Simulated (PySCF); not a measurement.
## Electronic structure of C$_{7}$H$_{11}$OPSi in real space

```tsv
atom	x (Å)	y (Å)	z (Å)
C	5.8011	-0.8003	0.0076
C	4.6801	-0.3880	-0.1488
C	3.4154	0.0749	-0.3262
C	2.3060	0.5198	-0.5002
C	0.9653	0.9903	-0.6802
Si	-0.2945	-0.4217	-0.4089
P	-0.1665	-1.2015	1.6964
O	-1.7266	0.3046	-0.6197
C	-2.9638	-0.0413	-0.0587
C	-3.5711	1.1632	0.6427
H	6.7776	-1.1558	0.1421
H	0.8509	1.3879	-1.6896
H	0.7707	1.8058	0.0208
H	-0.1085	-1.4730	-1.4215
H	1.2071	-1.3368	1.6973
H	-0.3597	-2.5320	1.3630
H	-3.6158	-0.3865	-0.8691
H	-2.8305	-0.8652	0.6550
H	-2.9269	1.4734	1.4615
H	-4.5519	0.9106	1.0353
H	-3.6674	1.9884	-0.0581
```

Geometry: GFN2-xTB.

Level of theory: PySCF 2.14.0, PBE0/pcSseg-1, SCF density, gas phase, non-relativistic.

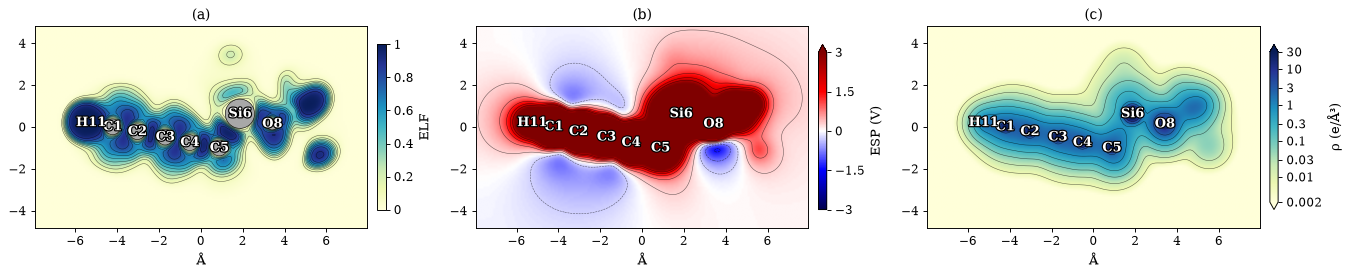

Figure 1. (a) ELF; (b) electrostatic potential; (c) electron density on the plane of atoms C5, Si6 and O8. Grey discs cover the atomic cores in the ELF map.

**Describe what can be read from this map.**

The plane passes through C, Si, O and H nuclei.
C–C (1.20 Å): ρ at the midpoint is about 2.7 e/Å³; the ELF peaks at about 0.85 between the atoms: a short, multiple covalent bond.
Si–O (1.62 Å): the density is about 1.2 e/Å³ at the midpoint; the ELF peaks at about 0.85 between the atoms; a short, strongly polar bond.
C–Si (1.91 Å): ρ at the midpoint is about 0.9 e/Å³; the ELF peaks at about 0.95 between the atoms (a covalent bond).
C–H (1.05 Å): ρ is about 2.2 e/Å³ halfway; the ELF climbs to about 1 towards the hydrogen, as it does in any bond to H: an ordinary covalent bond to hydrogen.
C–C (1.36 Å): ρ at the midpoint is about 2.1 e/Å³; the ELF peaks at about 0.95 between the atoms, as expected for a covalent bond.
The ELF also peaks beside O8, away from the bonds: lone-pair regions.
In this plane, outside the dense part of the molecule, the potential is most negative (−1.4 V) near O8.

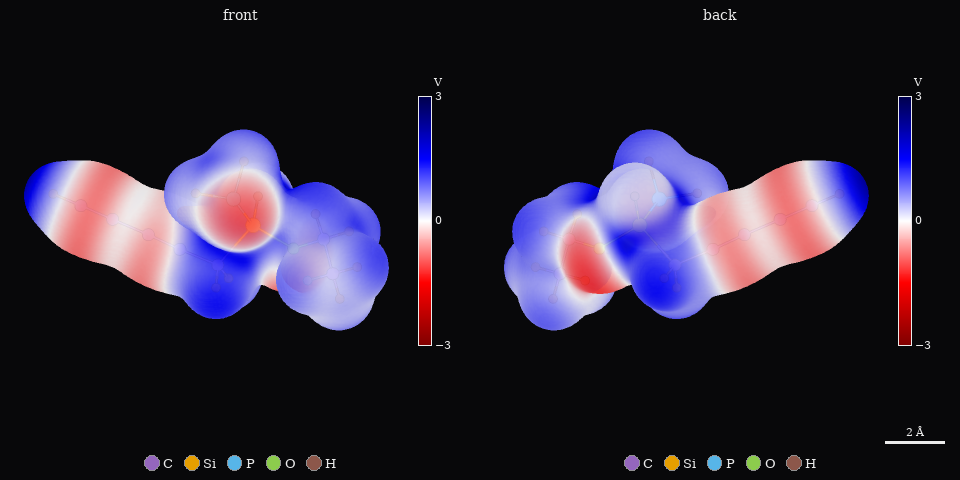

Figure 2. The molecular electrostatic potential painted on the density surface at 0.004 e/bohr³, seen from the front and from behind; red is negative and blue positive.

**Describe the electrostatic potential map.**

The most negative region (about −1.2 V) lies over O8, the most positive (about +2.2 V) over Si6 and H11. O8 is a likely acceptor of a hydrogen bond.

**How polar is the molecule by this calculation?**

Its dipole moment is 1.67 D.

Timing: the PBE0/pcSseg-1 NMR shielding run behind this (21 atoms in its input) needed 70 s of wall time on one thread of Arm Neoverse V2, with a peak memory of 1.1 GiB. The host was shared, so the time is rough.
